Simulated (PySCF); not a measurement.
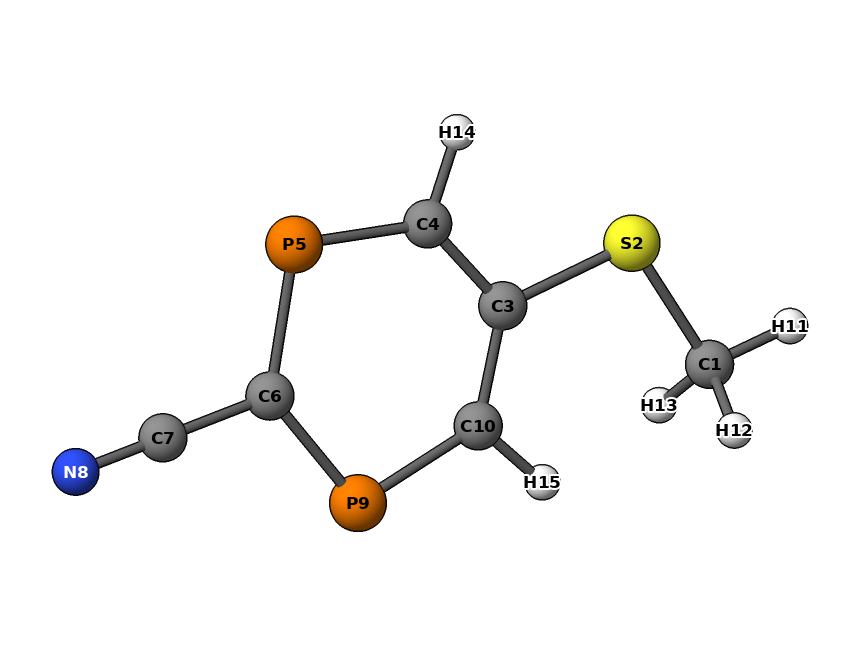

The questions are on isotropic NMR shieldings of the C atoms. The computed structure is the end point of a PBE0-D3(BJ)/def2-SVP optimisation. No frequency run is at hand to confirm it as a minimum. Properties computed with GIAO PBE0/pcSseg-1 NMR shielding, non-relativistic, IEF-PCM cyclohexane (PySCF 2.14.0).

List the isotropic NMR shieldings of the C atoms.

| atom | σ (ppm) |
| --- | --- |
| C1 | 167.1 |
| C3 | 27.2 |
| C4 | 26.1 |
| C6 | 22.4 |
| C7 | 57.1 |
| C10 | 34.4 |

The PBE0/pcSseg-1 NMR shielding run behind this (15 atoms in its input) took 78 s on one thread of Arm Neoverse N1, with a peak memory of 1.2 GiB. The host was shared, so the time is rough.
